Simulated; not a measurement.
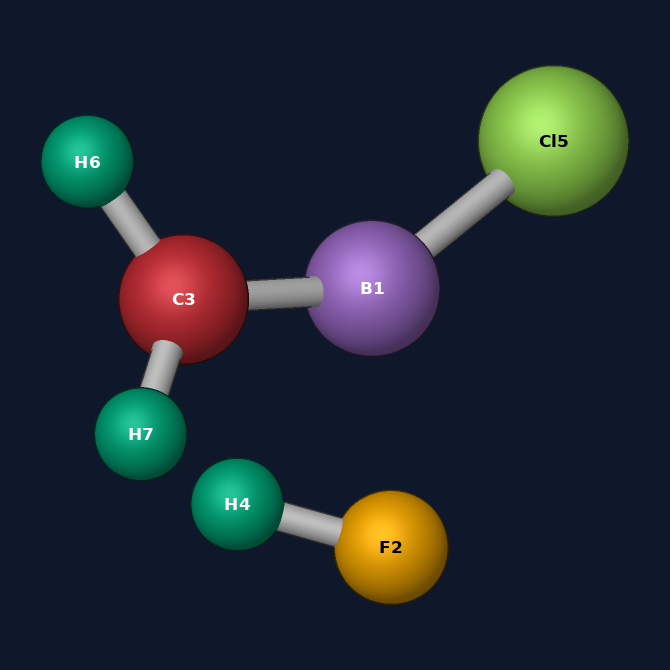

The questions are on Mulliken charges. The geometry was computed by a saddle-point search with PBE0-D4/def2-TZVP. Level of theory: RKS PBE0-D4/def2-TZVP.

Which atom carries the highest charge (most positive or least negative)?

H4 (0.37 e).

And the lowest?

C3 (−0.45 e).

Give the Mulliken charges atom by atom.

```json
{"atom": "B1", "value (e)": "0.05"}
{"atom": "F2", "value (e)": "−0.20"}
{"atom": "C3", "value (e)": "−0.45"}
{"atom": "H4", "value (e)": "0.37"}
{"atom": "Cl5", "value (e)": "−0.08"}
{"atom": "H6", "value (e)": "0.15"}
{"atom": "H7", "value (e)": "0.16"}
```

Mulliken values depend strongly on the basis set and can even reverse the polarity of a bond.

Run time: the PBE0-D4/def2-TZVP vibrational analysis behind this (7 atoms in its input) took 1.8 min of wall time on 2 threads of Intel Xeon Platinum 8259CL. The host was shared with other jobs. The program was a development build.
